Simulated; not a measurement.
## Simulated STM of H-GaN-H chair, 3 layers, AA

What would an STM show on H-GaN-H chair, 3 layers, AA at several biases?

Main program and level: unnamed code; plane-wave DFT, PBE-D4, built-in PAW, in the first sound run; inputs show where later runs differ.

### Step 1. The starting structure

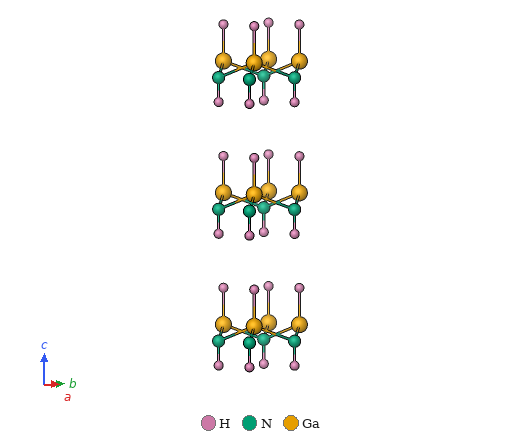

Start, viewed from the side, with the c axis up; hydrogen pink, nitrogen teal, gallium orange. 2×2×1 cells are drawn.

The cell holds 12 atoms: 6 H, 3 N and 3 Ga. Cell: a = 3.184 Å, b = 3.184 Å, c = 59.380 Å, α = 90.0°, β = 90.0°, γ = 120.0°. Vacuum lies along c.

### Step 2. Relaxation

The starting cell is a guess, so the in-plane lattice and the atoms are relaxed first, with the slab cut off from its images along the normal.

Contents of input.yaml:

```yaml
crystal:
  lattice:
    - [3.1845, 0.0, 0.0]
    - [-1.59225, 2.7578578984, 0.0]
    - [0.0, 0.0, 59.38]
  atoms:
    - { symbol: H, position: [0.6666666667, 0.3333333333, 0.3805995285] }
    - { symbol: "N", position: [0.6666666667, 0.3333333333, 0.3977770293] }
    - { symbol: Ga, position: [0.3333333333, 0.6666666667, 0.4086112047] }
    - { symbol: H, position: [0.3333333333, 0.6666666667, 0.434377456] }
    - { symbol: H, position: [0.6666666667, 0.3333333333, 0.4731110363] }
    - { symbol: "N", position: [0.6666666667, 0.3333333333, 0.4902885371] }
    - { symbol: Ga, position: [0.3333333333, 0.6666666667, 0.5011227125] }
    - { symbol: H, position: [0.3333333333, 0.6666666667, 0.5268889637] }
    - { symbol: H, position: [0.6666666667, 0.3333333333, 0.565622544] }
    - { symbol: "N", position: [0.6666666667, 0.3333333333, 0.5828000449] }
    - { symbol: Ga, position: [0.3333333333, 0.6666666667, 0.5936342203] }
    - { symbol: H, position: [0.3333333333, 0.6666666667, 0.6194004715] }
  periodic: [true, true, false]
kpoints:
  mp_grid: { grid: [10, 10, 1] }
hamiltonian:
  xc: pbe
  dispersion: d4
scf:
  occupations: { method: fermi_dirac, width: 0.05 }
  convergence: { dr2_threshold: 1.0e-09 }
relax:
  f_tol: 0.015
  max_steps: 90
  cell: {}
output:
  write_potential: true
  write_density: true
  volumetric_format: npy
```

Launch:

```sh
dft run input.yaml --threads 4 --pin off --max-ram 6144MiB --backend cpu --events-out ev --progress --plain --runs-dir out
```

Numbers of over 12 decimals in the logs are rounded to 6 here.

Log:

```text
Warning: relax.cell: scf.convergence.dr2_threshold = 1e-9 eV is looser than the 2.05243141367e-10 eV advised for a relaxation that steers and ends on the stress (1e-10 eV for each atom of the cell: 12, times the square of relax.cell.stress_2d_tol = 0.05 N/m over 24.2 Å (the atoms' height at the walk's start and 5 Å past either face), 2.068e-2 GPa, over a crystal's default 0.05). What an SCF threshold leaves in a stress goes as its square root, and in the free energy as the threshold itself, and one threshold admits the most on a small cell: [figures from the program's tests cut] Set scf.convergence.dr2_threshold to 2.05243141367e-10 eV or tighter. [rest of the remark cut]
Engine: dft, aarch64-unknown-linux-gnu
Pseudopotentials: kind: paw
Pseudopotential: H, paw, valence charge 1, recommended cutoff 420 eV (normal), H.paw
Pseudopotential: N, paw, valence charge 5, recommended cutoff 420 eV (normal), N.paw
Pseudopotential: Ga, paw, valence charge 13, recommended cutoff 420 eV (normal), Ga.paw
Functional definition: PBE
  parameter kappa = 0.804
  parameter beta = 0.066725
  exchange = pbe_x(kappa = kappa, mu = beta*pi^2/3)
  correlation = pbe_c(beta = beta)
Crystal: 12 atoms, lattice volume = 521.499 Å³
Basis set: ecut = 420 eV, 10279 PW (Γ), exchange–correlation on 48×48×800 points (8 copies of the dense FFT grid, shifted against one another)
Bands: 42, of which v1, the nominal top of the filled ones, is band 30 counted from 1 (29 counted from 0)
Symmetry: 6 space group operations
Space group: P3m1 (ITA 156), of the structure as read, at distance tolerance 8.0e-5 Å
k-points: 14 of 100 (time reversal used)
Non-local potential: H, projectors of the file, l = 0: 2, l = 1: 1
Non-local potential: N, projectors of the file, l = 0: 2, l = 1: 2, l = 2: 1
Non-local potential: Ga, projectors of the file, l = 0: 2, l = 1: 2, l = 2: 3, l = 3: 1
PAW form: soft (Blöchl's): semilocal exchange-correlation on the pseudo side does not see the compensation charge
PAW one-centre angular grid: H, 110 points (default); XC on 64 Gauss nodes
PAW one-centre angular grid: N, 110 points (default); XC on 64 Gauss nodes
PAW one-centre angular grid: Ga, 590 points (default); XC on 64 Gauss nodes
Initial density: superposition of atomic densities (neutral atoms: chi_scale 0, normalization atom), corrected by the library's trained network
Initial wavefunctions: pseudopotential atomic-orbital guess
Functional: x = pbe(κ = 0.804, μ = 0.219515), c = pbe(β = 0.066725)
SCF iter   1: F=—  HF=-12600.338125 eV  |F-HF|=—  |Δ(HF+E_count)|=         —  Δρ=1.42e-3  dr2=4.29e-1  ethr=1.77e-3  ⟨swp⟩=12.0  Hψ=3753  notcnv=0  defer=29
preconditioner: auto → Resta (q_TF=auto, 1.903 Å⁻¹)  ε∞=1.6  [insulator: Δε(μ)=0.856 eV  Ē_g=15.633 eV  σ=0.050 eV  W_gap=1.00  n_scr=34 (ndim 8)  ℏωp=12.6 eV  f_vac=0.727  D(μ)=0.00/eV (n_scr^D=0)  ε∞_Penn≈1.6  vacuum switching on, ρ_ref=1.8e-2 e/Å³]
SCF iter   2: F=—  HF=-12603.620414 eV  |F-HF|=—  |Δ(HF+E_count)|=    3.28e0  Δρ=3.64e-2  dr2=8.31e2  ethr=7.15e-4  ⟨swp⟩=5.6  Hψ=1113  notcnv=0  defer=68  recentre
preconditioner: auto → LDOS  [metal: Δε(μ)=0.067 eV  Ē_g=14.232 eV  σ=0.050 eV  W_gap=0.32  n_scr=34 (ndim 8)  ℏωp=12.6 eV  f_vac=0.728  D(μ)=3.14/eV (n_scr^D=18)  β→1.0]
SCF iter   3: F=—  HF=-12600.333634 eV  |F-HF|=—  |Δ(HF+E_count)|=    3.29e0  Δρ=1.10e-3  dr2=4.07e-1  ethr=7.15e-4  ⟨swp⟩=4.2  Hψ=1102  notcnv=0  defer=46
SCF iter   4: F=—  HF=-12600.323970 eV  |F-HF|=—  |Δ(HF+E_count)|=   9.66e-3  Δρ=9.98e-4  dr2=3.84e-1  ethr=6.79e-4  ⟨swp⟩=2.3  Hψ=764  notcnv=0  defer=63
SCF iter   5: F=—  HF=-12600.309062 eV  |F-HF|=—  |Δ(HF+E_count)|=   1.49e-2  Δρ=8.88e-4  dr2=3.35e-1  ethr=6.40e-4  ⟨swp⟩=3.3  Hψ=788  notcnv=0  defer=61
SCF iter   6: F=—  HF=-12600.292393 eV  |F-HF|=—  |Δ(HF+E_count)|=   1.67e-2  Δρ=5.72e-4  dr2=8.72e-2  ethr=5.58e-4  ⟨swp⟩=4.1  Hψ=914  notcnv=0  defer=63
SCF iter   7: F=—  HF=-12600.288655 eV  |F-HF|=—  |Δ(HF+E_count)|=   3.74e-3  Δρ=3.73e-4  dr2=7.65e-2  ethr=1.45e-4  ⟨swp⟩=2.6  Hψ=829  notcnv=0  defer=62
SCF iter   8: F=—  HF=-12600.288373 eV  |F-HF|=—  |Δ(HF+E_count)|=   2.82e-4  Δρ=4.03e-4  dr2=9.36e-2  ethr=1.28e-4  ⟨swp⟩=2.6  Hψ=649  notcnv=0  defer=62
SCF iter   9: F=—  HF=-12600.287099 eV  |F-HF|=—  |Δ(HF+E_count)|=   1.27e-3  Δρ=3.47e-4  dr2=7.97e-2  ethr=1.28e-4  ⟨swp⟩=1.9  Hψ=596  notcnv=0  defer=62
SCF iter  10: F=—  HF=-12600.285395 eV  |F-HF|=—  |Δ(HF+E_count)|=   1.70e-3  Δρ=3.96e-4  dr2=6.54e-2  ethr=1.28e-4  ⟨swp⟩=2.9  Hψ=637  notcnv=0  defer=62
SCF iter  11: F=—  HF=-12600.283408 eV  |F-HF|=—  |Δ(HF+E_count)|=   1.99e-3  Δρ=5.04e-4  dr2=1.00e-1  ethr=1.09e-4  ⟨swp⟩=3.9  Hψ=826  notcnv=0  defer=59
SCF iter  12: F=—  HF=-12600.283156 eV  |F-HF|=—  |Δ(HF+E_count)|=   2.52e-4  Δρ=3.39e-4  dr2=3.89e-2  ethr=1.09e-4  ⟨swp⟩=2.4  Hψ=715  notcnv=0  defer=64
SCF iter  13: F=—  HF=-12600.282369 eV  |F-HF|=—  |Δ(HF+E_count)|=   7.87e-4  Δρ=1.26e-4  dr2=5.34e-3  ethr=6.49e-5  ⟨swp⟩=2.8  Hψ=663  notcnv=0  defer=64
SCF iter  14: F=—  HF=-12600.282296 eV  |F-HF|=—  |Δ(HF+E_count)|=   7.20e-5  Δρ=6.06e-5  dr2=2.13e-4  ethr=8.89e-6  ⟨swp⟩=2.2  Hψ=665  notcnv=0  defer=65
SCF iter  15: F=—  HF=-12600.282310 eV  |F-HF|=—  |Δ(HF+E_count)|=   1.37e-5  Δρ=6.20e-5  dr2=9.19e-4  ethr=3.55e-7  ⟨swp⟩=2.6  Hψ=808  notcnv=0  defer=68
SCF iter  16: F=—  HF=-12600.282303 eV  |F-HF|=—  |Δ(HF+E_count)|=   7.03e-6  Δρ=3.49e-5  dr2=4.60e-4  ethr=3.55e-7  ⟨swp⟩=1.4  Hψ=525  notcnv=0  defer=68
SCF iter  17: F=—  HF=-12600.282295 eV  |F-HF|=—  |Δ(HF+E_count)|=   8.09e-6  Δρ=1.08e-5  dr2=4.09e-5  ethr=3.55e-7  ⟨swp⟩=1.4  Hψ=519  notcnv=0  defer=68
SCF iter  18: F=—  HF=-12600.282317 eV  |F-HF|=—  |Δ(HF+E_count)|=   2.20e-5  Δρ=3.87e-6  dr2=2.59e-6  ethr=6.82e-8  ⟨swp⟩=2.0  Hψ=613  notcnv=0  defer=68
SCF iter  19: F=—  HF=-12600.282203 eV  |F-HF|=—  |Δ(HF+E_count)|=   1.14e-4  Δρ=1.83e-6  dr2=3.62e-8  ethr=4.32e-9  ⟨swp⟩=2.1  Hψ=730  notcnv=0  defer=66
SCF iter  20: F=—  HF=-12600.282203 eV  |F-HF|=—  |Δ(HF+E_count)|=   3.97e-8  Δρ=1.20e-6  dr2=1.06e-8  ethr=6.03e-11  ⟨swp⟩=3.0  Hψ=920  notcnv=0  defer=66
SCF iter  21: F=—  HF=-12600.282203 eV  |F-HF|=—  |Δ(HF+E_count)|=   1.42e-8  Δρ=4.05e-7  dr2=6.95e-9  ethr=1.76e-11  ⟨swp⟩=2.7  Hψ=951  notcnv=0  defer=66
SCF iter  22: F=-12600.282203 eV  HF=-12600.282203 eV  |F-HF|=1.75e-10  |Δ(HF+E_count)|=   6.73e-9  Δρ=1.40e-7  dr2=8.58e-10  ethr=1.67e-12  ⟨swp⟩=8.4  Hψ=4065  notcnv=0
SCF 1 converged in 22 iterations: F = -12600.282203 eV  dr2 = 8.58e-10
[...]
SCF iter   2: F=—  HF=-12600.521626 eV  |F-HF|=—  |Δ(HF+E_count)|=   1.72e-3  Δρ=5.41e-5  dr2=5.27e-4  ethr=1.19e-6  ⟨swp⟩=3.6  Hψ=796  notcnv=0  defer=16
SCF iter   3: F=—  HF=-12600.521538 eV  |F-HF|=—  |Δ(HF+E_count)|=   8.80e-5  Δρ=2.67e-5  dr2=1.27e-4  ethr=8.78e-7  ⟨swp⟩=1.9  Hψ=671  notcnv=0  defer=18
SCF iter   4: F=—  HF=-12600.521600 eV  |F-HF|=—  |Δ(HF+E_count)|=   6.25e-5  Δρ=1.08e-5  dr2=2.37e-5  ethr=2.12e-7  ⟨swp⟩=1.6  Hψ=575  notcnv=0  defer=18
SCF iter   5: F=—  HF=-12600.521556 eV  |F-HF|=—  |Δ(HF+E_count)|=   4.47e-5  Δρ=7.42e-6  dr2=1.05e-5  ethr=3.95e-8  ⟨swp⟩=1.8  Hψ=640  notcnv=0  defer=18
SCF iter   6: F=—  HF=-12600.521599 eV  |F-HF|=—  |Δ(HF+E_count)|=   4.37e-5  Δρ=6.12e-6  dr2=7.25e-6  ethr=1.76e-8  ⟨swp⟩=1.5  Hψ=594  notcnv=0  defer=18
SCF iter   7: F=—  HF=-12600.521607 eV  |F-HF|=—  |Δ(HF+E_count)|=   7.50e-6  Δρ=4.20e-6  dr2=3.80e-6  ethr=1.21e-8  ⟨swp⟩=1.2  Hψ=565  notcnv=0  defer=18
SCF iter   8: F=—  HF=-12600.521495 eV  |F-HF|=—  |Δ(HF+E_count)|=   1.12e-4  Δρ=2.83e-6  dr2=1.65e-6  ethr=6.33e-9  ⟨swp⟩=1.4  Hψ=578  notcnv=0  defer=12
SCF iter   9: F=—  HF=-12600.521496 eV  |F-HF|=—  |Δ(HF+E_count)|=   9.75e-7  Δρ=2.11e-6  dr2=9.07e-7  ethr=2.74e-9  ⟨swp⟩=1.4  Hψ=567  notcnv=0  defer=12
SCF iter  10: F=—  HF=-12600.521497 eV  |F-HF|=—  |Δ(HF+E_count)|=   6.56e-7  Δρ=2.94e-7  dr2=1.34e-8  ethr=1.51e-9  ⟨swp⟩=1.5  Hψ=571  notcnv=0  defer=12
iter 11 met the thresholds in force, and the SCF goes on: an eigenvalue changes by 4.78 meV, over its tolerance of 1.16 meV (output.eigenvalues, Limitations)
SCF iter  11: F=-12600.521497 eV  HF=-12600.521497 eV  |F-HF|=6.12e-8  |Δ(HF+E_count)|=   2.09e-8  Δρ=1.46e-7  dr2=3.05e-10  ethr=1.67e-12  ⟨swp⟩=20.7  Hψ=5585  notcnv=0
iter 12 met the thresholds in force, and the SCF goes on: an eigenvalue changes by 3.53 meV, over its tolerance of 1.07 meV (output.eigenvalues, Limitations)
SCF iter  12: F=-12600.521497 eV  HF=-12600.521497 eV  |F-HF|=2.60e-8  |Δ(HF+E_count)|=   3.49e-8  Δρ=6.32e-8  dr2=1.39e-10  ethr=1.00e-12  ⟨swp⟩=10.4  Hψ=3949  notcnv=0
Mixer restart at iter 12: flushing history
SCF iter  13: F=-12600.521497 eV  HF=-12600.521497 eV  |F-HF|=9.73e-8  |Δ(HF+E_count)|=   2.80e-8  Δρ=6.81e-7  dr2=9.99e-8  ethr=1.00e-12  ⟨swp⟩=3.4  Hψ=1032  notcnv=0  κ⁻¹=1.0e0(r=1)
SCF iter  14: F=-12600.521497 eV  HF=-12600.521497 eV  |F-HF|=3.11e-9  |Δ(HF+E_count)|=   1.90e-9  Δρ=2.14e-7  dr2=3.00e-9  ethr=1.00e-12  ⟨swp⟩=2.0  Hψ=687  notcnv=0  κ⁻¹=1.8e-3(r=2)
SCF iter  15: F=-12600.521497 eV  HF=-12600.521497 eV  |F-HF|=2.91e-11  |Δ(HF+E_count)|=  2.00e-10  Δρ=2.15e-8  dr2=6.33e-11  ethr=1.00e-12  ⟨swp⟩=11.0  Hψ=3919  notcnv=0
SCF 10 converged in 15 iterations: F = -12600.521497 eV  dr2 = 6.33e-11
relax step  10: F+E_penalty+E_count = -12600.52149698 eV  Δ(F+E_penalty+E_count) = -2.522e-4 eV  max|allowed force component| = 1.383e-2 eV/Å  Δτ_max = 0.0000 Å  P = +0.009 N/m  Ω = 525.790 Å³  fix = [c, alpha, beta]  reactions: c +0.000 N/m  stress off target by 9.48e-3 N/m on what of the cell is left free  SCF on the basis re-selected at this cell (its energy is not comparable with the rows above)  (15 SCF iters)
basis re-selected at this cell: Δ(F+E_penalty+E_count) = -2.522e-4 eV, ΔP = +0.002 N/m vs the last step (what re-selecting the basis moved, of the pressure what is left beyond the Pulay correction that the steps carried, after the strain that the cell walked since its last selection, with what the two solves' SCF thresholds leave and, on support functions, any second-order correction that the steps lacked; it is no m [...]
WARN: The output density's exchange-correlation potential varies sharply where the density is thin. Do not read a vacuum level from v_tot or v_xc, or from such a field of the output density. On a cell that repeats whose density bears no net charge and no dipole along the vacuum's axis use v_es (v_loc + v_h of the components); under efield.dipole_correction with no amplitude use v_es + v_field, which holds any externa [...]
SCF converged after 15 iterations
an eigenvalue changed by more than its tolerance at an iteration that met the thresholds in force, so the SCF went on 2 times, its first undamped step at iteration 12: the last check found none over its tolerance
Free energy (F): -12600.521497 eV
Harris-Foulkes:  -12600.521497 eV  (|F-HF|=2.91e-11)
Internal energy: -12600.514136 eV  (E = F + TS)
E sigma→0 (E₀):  -12600.517817 eV
Entropy (-TS):   -0.007361 eV (-0.613 meV/atom)
Fermi energy:    -4.636063 eV
--- Per-component energies (eV) ---
  E_band       = -913.383218
  E_kinetic    = 822.718033
  E_local      = -388182.902439  (includes V_loc(G=0)·N_el)
  E_nonlocal   = 1427.329272
  E_hartree    = 193397.939419
  E_xc         = -439.134441
  E_vxc        = -469.870753  (∫ρ·V_xc dr)
  E_paw        = -6358.812459  (= ΣΔE_a)
  E_vpaw       = -1306.528444  (= ΣTr[D̂ρ^β])
  E_aug_tail   = -0.007478  (compensation charges beyond the density's cutoff)
  E_ewald      = 186733.993200
  E_disp       = -1.637242  (pairwise vdW)
  E_smearing   = -0.007361  (= −TS)
  E_closure    = 0.000000  (closes the sum)
  Σ components = -12600.521497   (vs F -12600.521497, Δ=0.00e0)
--- Forces (eV/Å), atoms counted from 1 ---
  atom   1  H     -0.00000000     0.00000000    -0.00743410
  atom   2  N     -0.00000000     0.00000000    -0.00378323
  atom   3  Ga    -0.00000000     0.00000000     0.00504038
  atom   4  H      0.00000000    -0.00000000     0.00481691
  atom   5  H     -0.00000000     0.00000000    -0.00965078
  atom   6  N     -0.00000000     0.00000000    -0.00693060
  atom   7  Ga    -0.00000000     0.00000000     0.00830351
  atom   8  H      0.00000000    -0.00000000     0.00813328
  atom   9  H     -0.00000000     0.00000000    -0.00933096
  atom  10  N     -0.00000000     0.00000000    -0.00833225
  atom  11  Ga     0.00000000     0.00000000     0.01383251
  atom  12  H      0.00000000    -0.00000000     0.00533755
  max |Σ_I F_I| component: 2.22e-6 eV/Å
--- 2D stress c σ (N/m, compression-positive) ---
        0.009482       0.000000      -0.000000
        0.000000       0.009482       0.000000
       -0.000000       0.000000       0.000000
  P = ½ c Tr σ = 0.0095 N/m
--- Band table (eV; the first three rows and the last of 14) ---
  k-point 0: bands = [... 26 lower, -6.3638, -6.1160, -4.9197, -4.5818, -4.5818, -3.5354, -2.9132, -2.4904, ... 8 higher]
  k-point 1: bands = [... 26 lower, -6.5013, -6.0852, -5.1443, -4.7150, -4.5825, -3.2119, -2.6849, -2.2736, ... 8 higher]
  k-point 2: bands = [... 26 lower, -6.8421, -6.5180, -5.7358, -5.0459, -3.9528, -2.5012, -2.0515, -1.6923, ... 8 higher]
  k-point 13: bands = [... 26 lower, -8.9552, -7.6833, -7.1040, -5.0873, -1.8316, -0.9812, -0.0241, 0.1691, ... 8 higher]
  the weakly bound empty levels are not read free of the cell's end (no_gap_told)
--- Relaxed structure (8 steps of the walk, 8 accepted, 2 SCFs on fresh bases) ---
  F+E_penalty+E_count = -12600.52149698 eV   max|allowed force component| = 1.383e-2 eV/Å   (the final SCF, on the basis selected at the relaxed cell)
  cell:  # Å, volume = 525.7899 Å³
    - [3.197575, 9.677367396494096e-19, 0]
    - [-1.598787, 2.769181, 0]
    - [0, 0, 59.38]
  atoms:
    - { symbol: H, position: [0.666667, 0.333333, 0.393141] }
    - { symbol: N, position: [0.666667, 0.333333, 0.410400] }
    - { symbol: Ga, position: [0.333333, 0.666667, 0.422177] }
    - { symbol: H, position: [0.333333, 0.666667, 0.448361] }
    - { symbol: H, position: [0.666667, 0.333333, 0.472542] }
    - { symbol: N, position: [0.666667, 0.333333, 0.489778] }
    - { symbol: Ga, position: [0.333333, 0.666667, 0.501425] }
    - { symbol: H, position: [0.333333, 0.666667, 0.527595] }
    - { symbol: H, position: [0.666667, 0.333333, 0.551716] }
    - { symbol: N, position: [0.666667, 0.333333, 0.568955] }
    - { symbol: Ga, position: [0.333333, 0.666667, 0.581047] }
    - { symbol: H, position: [0.333333, 0.666667, 0.607097] }
```

It took 2.2 min on 4 threads of Arm Neoverse V1, shared host; peak memory 0.97 GiB; 8.5 min of CPU time.

Relaxation path:

```csv
step,energy less that of the first step (eV),largest force component (eV/Å),volume (Å³)
1,0.0000,0.8986,521.50
2,-0.1550,0.1885,517.55
3,-0.1924,0.0733,522.85
4,-0.2185,0.0529,525.94
5,-0.2347,0.0345,526.13
6,-0.2362,0.0135,525.56
7,-0.2369,0.0102,525.33
8*,-0.2393,0.0103,525.33
9,-0.2390,0.0138,525.79
10*,-0.2393,0.0138,525.79
```

Relaxation steps marked * repeat the geometry before them on a plane-wave basis chosen anew for their cell, so energy and pressure can jump there.

Forces are held to the 6 operations that the run works with; a distortion that breaks them can't arise in this run.

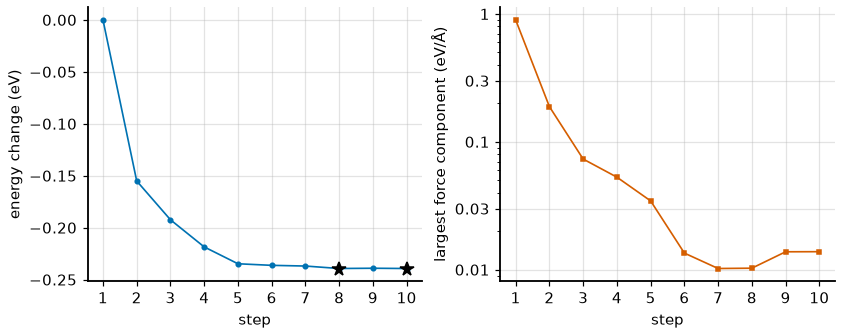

Energy and largest force along the relaxation. Stars mark steps on a basis chosen anew.

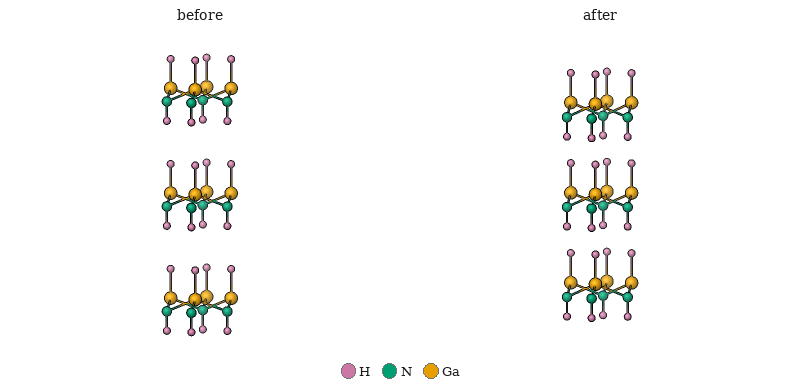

Before and after, at one scale.

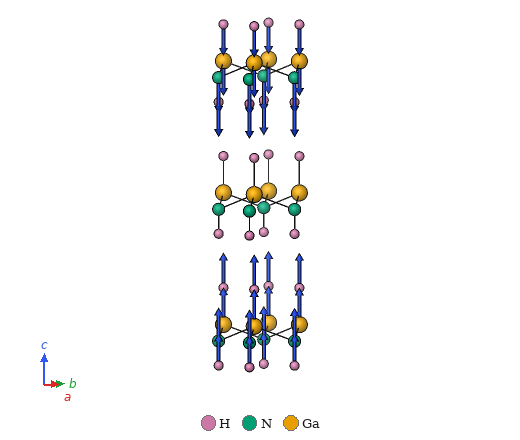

Displacements in the relaxation, exaggerated, measured against the changing cell; the longest in the cell stands for 0.83 Å. 2×2×1 cells are drawn.

```csv
cell as run,before,after,change
a (Å),3.184,3.198,+0.4 %
b (Å),3.184,3.198,+0.4 %
```

The atoms that moved most (Å, along periodic axes as changes of fractional coordinates times the final cell, across vacuum about the mean position):

```csv
atom,dx,dy,dz,length
H4,0.000,0.000,0.830,0.830
H9,0.000,0.000,-0.826,0.826
N10,0.000,0.000,-0.822,0.822
Ga3,0.000,0.000,0.806,0.806
N2,0.000,0.000,0.750,0.750
Ga11,0.000,0.000,-0.747,0.747
H1,0.000,0.000,0.745,0.745
H12,0.000,0.000,-0.731,0.731
```

Numbers from this step:

```
energy at zero smearing : -12600.5178 eV
```

The lattice constant a goes from 3.184 to 3.198 Å.

[end of part 1 of 3]

[Logs are printed without paths, hosts, clocks, repeated set-up lines and the standing remarks that a program may print on its own settings, such as how far it seeks lower states.]

[Hosts, paths, dates, database ids (printed as entryN), source tags and the programs' standing remarks are cut or masked in the printed files.]
